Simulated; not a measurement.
# Run report: AlSiH4SF, single-point calculation

System: AlSiH4SF, multiplicity 2.
Method: UKS PBE0, rpa/def2-TZVPP.

The geometry comes from this level: PBE0-D4/def2-TZVP.

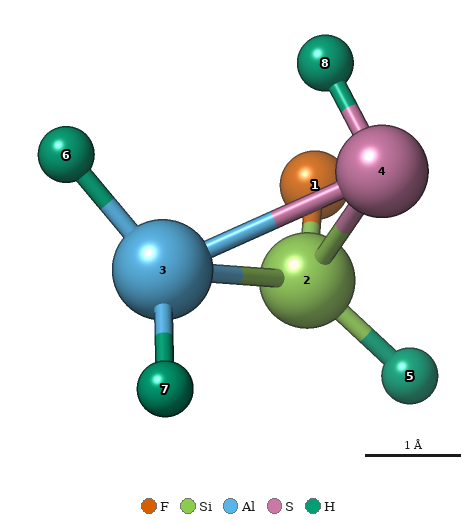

Fig. 1: The structure as given in the input (ball-and-stick view, seen at a tilt; atoms are numbered from 1 in the order of the input). Sticks mark near contacts.

### What the run reported

| quantity | value |
| --- | --- |
| outcome | refused by the program |
| hardware | 2 threads of Arm Neoverse V2, 23 GiB of memory available, shared host |

### What went wrong

The input was spoiled on purpose: the charge and multiplicity don't fit the number of electrons. The program refused the input: “a molecule whose nuclei and cores have a total charge of 56 cannot have a net charge of 0 together with 1 unpaired electrons”

### Input file
```yaml
crystal:
  periodic: [false, false, false]
  atoms:
    - {symbol: F, position_ang: [-1.275683, -1.955603, 0.579930]}
    - {symbol: Si, position_ang: [-0.491888, -0.601179, 0.930743]}
    - {symbol: Al, position_ang: [-0.173001, 1.295771, -0.498088]}
    - {symbol: S, position_ang: [1.450061, -0.633751, -0.274256]}
    - {symbol: H, position_ang: [0.026668, -0.761326, 2.316396]}
    - {symbol: H, position_ang: [-0.740672, 1.210895, -1.972612]}
    - {symbol: H, position_ang: [0.456399, 2.564616, 0.206687]}
    - {symbol: H, position_ang: [0.840316, -1.176523, -1.344600]}
basis:
  gaussian: {orbitals: def2-TZVPP, final_grid: {core_spheres: 20, valence_spheres: 16, degree: 47}}
magnetization: {spin_polarized: true, initial_magnetization: 1}
hamiltonian: {xc: {name: PBE0}}
correlation: {method: rpa}
accuracy: high
```

Run as:
```bash
dft run in.yaml --threads 2 --pin off --events-out ev --progress --plain --max-ram 4352MiB
```

### Output
```
Error: a molecule whose nuclei and cores have a total charge of 56 cannot have a net charge of 0 together with 1 unpaired electrons
```

Cost: the run behind this (8 atoms in its input) lasted 0.05 s of wall time on 2 threads of Arm Neoverse V2. The machine was shared, so the time is rough. The program was a development build.
